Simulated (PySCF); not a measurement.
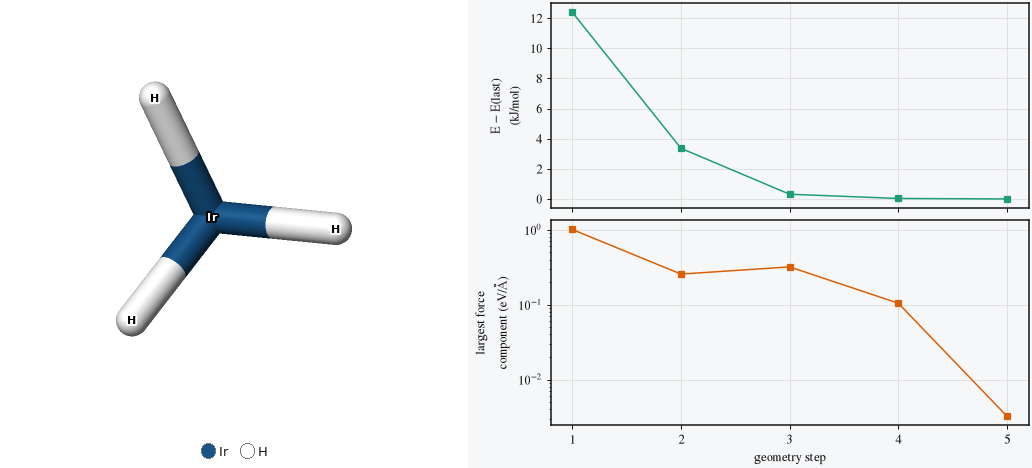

Beside the plot: the molecule at the start.

History of a geometry optimisation. The start has point group C3v, which is kept. A held symmetry can leave a saddle point.

System: IrH3 molecule.
Method: RKS-based PBE0, Ir def2-TZVP with ECP60, H def2-TZVP; non-relativistic Hamiltonian with scalar-relativistic core potentials; density fitting in PySCF.

> How did it end, and what did it gain?

The optimisation met its thresholds at geometry 5, counting the start as the first. The energy fell by about 12 kJ/mol from the first step to the last. The largest force component goes from about 1 eV/Å at the start to 3 × 10⁻³ eV/Å at the end.

Time and hardware: the PySCF run behind this (4 atoms in its input) took 2.4 s of wall time on 4 threads (processor not recorded).
